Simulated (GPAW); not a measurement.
Atomisation calculation, with input and output: SnNH5

System: SnNH5, SMILES [NH2][SnH3].
Method: RPBE/real-space grid, RKS, scalar-relativistic datasets (GPAW 26.7.0).

The geometry comes from this level: PBE0-D4/def2-TZVP.

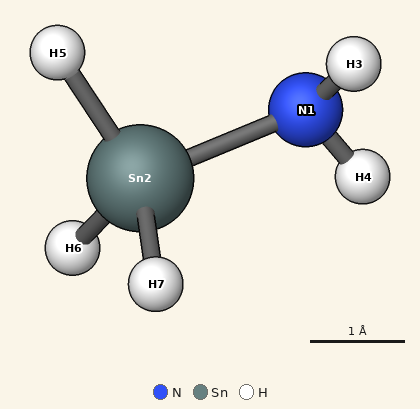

**Figure 1.** The input geometry (ball-and-stick view, seen at a tilt; atoms are numbered from 1 in the order of the input). Sticks mark near contacts.

**Input (atomise.py)**
```python
from ase import Atoms
from ase.io.zmatrix import parse_zmatrix
from gpaw import GPAW

atoms = parse_zmatrix("""
N
Sn 1 2.032451
H 1 1.012421 2 112.92364
H 1 1.01239 3 107.14201 2 -124.97741
H 2 1.704343 1 105.88149 4 -178.84619
H 2 1.704346 5 112.11193 1 -115.01111
H 2 1.71677 5 109.74621 6 -122.22118
""")
atoms.center(vacuum=5.0)

calculator = GPAW(mode='fd',
                  h=0.15,
                  xc='RPBE',
                  convergence={'forces': 0.001},
                  maxiter=80,
                  symmetry='off',
                  txt='-')
atoms.calc = calculator

xcs = ['WC', 'PW91', 'MGGA_X_R2SCAN+MGGA_C_R2SCAN', 'M06-L', 'GGA_X_SOGGA11+GGA_C_SOGGA11', 'PBEsol', 'PBE', 'GGA_X_B88+GGA_C_PW91']
e = atoms.get_potential_energy()
e_mol = {'RPBE': e}
for xc in xcs:
    e_mol[xc] = e + calculator.get_xc_difference(xc)

e_atom = {}
for symbol in sorted(set(atoms.symbols)):
    atom = Atoms(symbol, cell=atoms.cell, pbc=atoms.pbc)
    atom.center()
    atom.calc = GPAW(mode='fd',
                     xc='RPBE',
                     hund=True,
                     convergence={'forces': 0.001},
                     h=0.15,
                     maxiter=150,
                     symmetry='off',
                     txt=f'{symbol}_atom.txt')
    e = atom.get_potential_energy()
    e_atom[symbol] = {'RPBE': e}
    for xc in xcs:
        e_atom[symbol][xc] = e + atom.calc.get_xc_difference(xc)

atomisation = {xc: sum(e_atom[x][xc] for x in atoms.symbols) - e_mol[xc] for xc in e_mol}
for xc, de in atomisation.items():
    print(f'{xc:32} {de:9.3f} eV')
```

Run as:
```bash
python3 atomise.py
```

**Log**
```
__  _  _
 | _ |_)|_||  |
 |__||  | ||/\| - 26.7.0

units:  Angstrom and eV
cores:  1
OpenMP: False

Versions:
  Python: 3.12.14
  ASE:    3.29.0
  Numpy:  2.5.5
  Scipy:  1.18.1
  Libxc:  7.0.0

        _gpaw.cpython-312-aarch64-linux-gnu.so

Input parameters:
  mode=FD(),
  convergence={'forces': 0.001},
  h=0.15,
  maxiter=80,
  symmetry=Symmetry(point_group=False, time_reversal=False),
  xc=XC(name='RPBE')

Diagonalizing LCAO Hamiltonian
Converting LCAO to fd mode
         .-------------------------------.
        /|                               |
       / |                               |
      /  |                               |
     /   |                               |
    /    |                               |
   /     |                               |
  /      |                               |
 *       |                               |
 |       |               H               |
 |       |                               |
 |       |        H                      |
 |       |        N    Sn                |
 |       |       H     H  H              |
 |       |                               |
 |       |                               |
 |       .-------------------------------.
 |      /                               /
 |     /                               /
 |    /                               /
 |   /                               /
 |  /                               /
 | /                               /
 |/                               /
 *-------------------------------*

Atoms  # Å, Bohr magnetons
|   | symbol |        x |        y |        z |    initial magnetic moments |
|---|--------|----------|----------|----------|-----------------------------|
| 0 |      N | 5.394552 | 6.638749 | 6.377979 | ( 0.0000,  0.0000,  0.0000) |
| 1 |     Sn | 7.427003 | 6.638749 | 6.377979 | ( 0.0000,  0.0000,  0.0000) |
| 2 |      H | 5.000210 | 7.571213 | 6.377979 | ( 0.0000,  0.0000,  0.0000) |
| 3 |      H | 5.000000 | 6.147912 | 5.585299 | ( 0.0000,  0.0000,  0.0000) |
| 4 |      H | 7.893394 | 7.473520 | 7.788801 | ( 0.0000,  0.0000,  0.0000) |
| 5 |      H | 7.893551 | 5.000000 | 6.418363 | ( 0.0000,  0.0000,  0.0000) |
| 6 |      H | 8.109439 | 7.402133 | 5.000000 | ( 0.0000,  0.0000,  0.0000) |

Unit cell  # Å
| periodic |         x |         y |         z |   lengths |    angles |
|----------|-----------|-----------|-----------|-----------|-----------|
|       no | 13.109439 |  0.000000 |  0.000000 | 13.109439 | 90.000000 |
|       no |  0.000000 | 12.571213 |  0.000000 | 12.571213 | 90.000000 |
|       no |  0.000000 |  0.000000 | 12.788801 | 12.788801 | 90.000000 |

Number of symmetries: 1
Symmetry operations  # r_c * U_cc + t_c -> r_c
|   | kind |            matrix            |
|---|------|------------------------------|
| 0 |  E   |  1, 0, 0,  0, 1, 0,  0, 0, 1 |

BZ-sampling:
  Number of BZ points: 1
  Number of IBZ points: 1

  Monkhorst-Pack size: [1, 1, 1]
  Monkhorst-Pack shift: [0, 0, 0]

K-points  # in reciprocal-cell coordinates
|   |                                coordinates |     weight |
|---|--------------------------------------------|------------|
| 0 | (  0.00000000,   0.00000000,   0.00000000) | 1.00000000 |

Uniform wave function grid shape: (np.int64(87), np.int64(83), np.int64(83))
Spin-components: 1 (collinear spins)
Bands:           18
Projectors:      26
Spin-degeneracy: 2
Datatype:        float64

  Storage: CPU
  Wave functions: 86_305_392 bytes (86_305_392 per core)

Parallelization:
  kpt:    1
  domain: 1
  band:   1

Density:
  Valence electrons: 24.0
  Components: 1
  Grid points: [88 84 84]
  Charge: 0.0  # |e|

Potential:
  Grid points: [88 84 84]

species:
  N:
    name:    Nitrogen
    Z:       7.0
    valence: 5
    core:    2
    charge:  0.0  # [|e|]
    file:    N.RPBE.gz
    compensation charges:
      type: gauss
      rc: 0.18  # [Å]
      lmax: 2
    cutoffs:
      filter: 1.11  # [Å]
      core: 0.96  # [Å]
    projectors
    | kind |    occ | energy [eV] | rcut [Å] |
    |------|--------|-------------|----------|
    |   2s |  2.000 |     -18.658 |    0.603 |
    |   2p |  3.000 |      -7.050 |    0.529 |
    |    s |        |       8.553 |    0.603 |
    |    p |        |      20.161 |    0.529 |
    |    d |        |       0.000 |    0.577 |

    Using partial waves for N as LCAO basis

  Sn:
    name:    Tin
    Z:       50.0
    valence: 14
    core:    36
    charge:  0.0  # [|e|]
    file:    Sn.RPBE.gz
    compensation charges:
      type: gauss
      rc: 0.38  # [Å]
      lmax: 2
    cutoffs:
      filter: 2.23  # [Å]
      core: 2.35  # [Å]
    projectors
    | kind |    occ | energy [eV] | rcut [Å] |
    |------|--------|-------------|----------|
    |   5s |  2.000 |     -10.465 |    1.201 |
    |   5p |  2.000 |      -3.644 |    1.270 |
    |   4d | 10.000 |     -25.852 |    1.185 |
    |    s |        |      16.747 |    1.201 |
    |    p |        |      23.567 |    1.270 |
    |    d |        |       1.359 |    1.185 |

    Using partial waves for Sn as LCAO basis

  H:
    name:    Hydrogen
    Z:       1.0
    valence: 1
    core:    0
    charge:  0.0  # [|e|]
    file:    H.RPBE.gz
    compensation charges:
      type: gauss
      rc: 0.15  # [Å]
      lmax: 2
    cutoffs:
      filter: 0.85  # [Å]
      core: 0.53  # [Å]
    projectors
    | kind |    occ | energy [eV] | rcut [Å] |
    |------|--------|-------------|----------|
    |   1s |  1.000 |      -6.572 |    0.476 |
    |    s |        |      20.639 |    0.476 |
    |    p |        |       0.000 |    0.476 |

    Using partial waves for H as LCAO basis

Reference energy: -169566.609496  # eV

eigensolver:
  PPCG
  Converge bands: occupied
  niter=2

density mixing:
  MSR1-Mixer
  Pratt-step length: 0.05
  Maximum mixing coefficient: 0.75
  Old densities: 10
  SVD Regularization: 0.005
  Good broyden scale: 1.0
  Trust region scale: 1.0
  Backstep threshold: 4.0
  History deletion threshold: 6.0
  Fourier metric: weight=20.0, sigma=0.015

occupation numbers:
  # Zero width

FastPoissonSolver using
    Stencil: 6*3+1=19 point O(h^6) finite-difference Laplacian
    FFT axes: []
    FST axes: [np.int64(1), np.int64(2), np.int64(0)]

xc functional:
  name: RPBE with 2 nearest neighbor stencil
interpolation: tri-quintic # 5. degree polynomial

Initialization done in: 3.848 s

convergence criteria:
- Maximum change in the atomic [forces] across last 2 cycles: 0.001 eV/Ang OR
Maximum error relative to the maximum force is below inf
- Maximum [total energy] change in last 3 cyles: 0.0005 eV / valence electron
- Maximum integral of absolute [dens]ity change: 0.0001 electrons / valence electron
- Maximum integral of absolute [eigenst]ate change: 4e-08 eV^2 / valence electron
maximum number of iterations: 80

SCF iterations
|iter     |     time |      energy | eigst |  dens |force |
|---------|----------|-------------|-------|-------|------|
|iter:   1| 00:00:05 |  -31.417225 | +1.09 |       |      |
|iter:   2| 00:00:09 |  -30.720905 | -0.12 | -0.75 |      |
|iter:   3| 00:00:12 |  -28.047331 | +0.43 | -0.79 |      |
|iter:   4| 00:00:15 |  -27.988983 | +0.06 | -1.38 |      |
|iter:   5| 00:00:18 |  -27.977277 | -1.03 | -1.72 |      |
|iter:   6| 00:00:21 |  -27.979549c| -1.77 | -2.30 |      |
|iter:   7| 00:00:25 |  -27.979992c| -2.66 | -2.67 |      |
|iter:   8| 00:00:28 |  -27.980062c| -3.29 | -3.31 |      |
|iter:   9| 00:00:31 |  -27.980076c| -3.97 | -3.82 |      |
|iter:  10| 00:00:34 |  -27.980080c| -4.46 | -4.26c|      |
|iter:  11| 00:00:37 |  -27.980081c| -5.04 | -4.75c|      |
|iter:  12| 00:00:41 |  -27.980081c| -5.48 | -5.09c|      |
|iter:  13| 00:00:44 |  -27.980081c| -5.91 | -5.27c|      |
|iter:  14| 00:00:47 |  -27.980081c| -6.47 | -5.37c|      |
|iter:  15| 00:00:50 |  -27.980081c| -6.85 | -5.67c|      |
|iter:  16| 00:00:54 |  -27.980081c| -7.49c| -6.13c|      |
|iter:  17| 00:00:56 |  -27.980081c| -7.94c| -6.31c|-4.08c|

Converged in 17 steps
SCF loop duration: 52.710 s (3.101 s/step)
Energy contributions relative to reference atoms: (reference = -169566.609496)

Energy contributions:
  Kinetic:          33.686463
  Coulomb:         -36.525452
  Zero:              0.180823
  External:          0.000000
  Xc:              -25.321915
  Entropy:           0.000000
  Spinorbit:         0.000000
  ----------------------------
  Free energy:     -27.980081
  Extrapolated:    -27.980081

dipole moment: (-0.005954, 0.099956, -0.178853)  # |e|*Ang

Fermi level: -3.506
Eigenvalues  # (at kpt = [0.000, 0.000, 0.000])
| band index |      eig [eV] | occ [0-2] |
|------------|---------------|-----------|
|          0 |       -25.755 |     2.000 |
|        ... |               |           |
|          4 |       -25.534 |     2.000 |
|          5 |       -20.451 |     2.000 |
|          6 |       -12.647 |     2.000 |
|          7 |       -11.475 |     2.000 |
|          8 |        -8.717 |     2.000 |
|          9 |        -7.881 |     2.000 |
|         10 |        -7.864 |     2.000 |
|         11 |        -5.853 |     2.000 |
|         12 |        -1.159 |     0.000 |
|         13 |        -0.698 |     0.000 |
|         14 |         0.043 |     0.000 |
|         15 |         0.242 |     0.000 |
|         16 |         0.272 |     0.000 |
|         17 |         0.571 |     0.000 |

Gap: 4.694 eV
Transition (v -> c):
  (s=0, k=0, n=11, [0.00, 0.00, 0.00]) -> (s=0, k=0, n=12, [0.00, 0.00, 0.00])
No difference between direct/indirect transitions
vacuum-level: 0.000  # V
RPBE                                18.417 eV
WC                                  19.574 eV
PW91                                19.182 eV
MGGA_X_R2SCAN+MGGA_C_R2SCAN         19.076 eV
M06-L                               19.418 eV
GGA_X_SOGGA11+GGA_C_SOGGA11         19.007 eV
PBEsol                              20.039 eV
PBE                                 19.118 eV
GGA_X_B88+GGA_C_PW91                18.798 eV
```

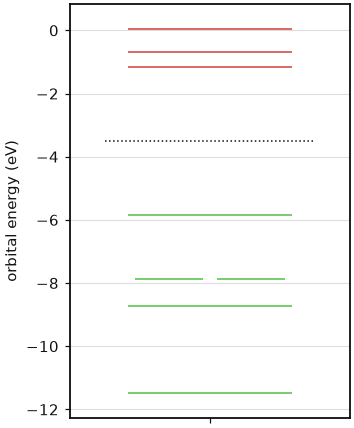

**Figure 2.** Orbital energies near the frontier; the dotted line parts filled from empty levels, and levels within 0.02 eV of each other stand side by side. Highest filled −5.85 eV, lowest empty −1.16 eV, 4.69 eV apart.

**Summary**

- outcome: converged
- energy relative to the program's reference atoms: −27.9801 eV
- largest force: 0.530 eV/Å
- atomisation energy: 18.417 eV
- HOMO: −5.85 eV
- LUMO: −1.16 eV
- dipole moment: 0.98 D
- hardware: 1 thread of Arm Neoverse V2, 24 GiB of memory available, shared host
- wall time: 6.2 min
- peak memory: 3.7 GiB

Settings chosen away from the usual ones: h set to 0.15 (from 0.22); conv set to {"forces": 0.001}.
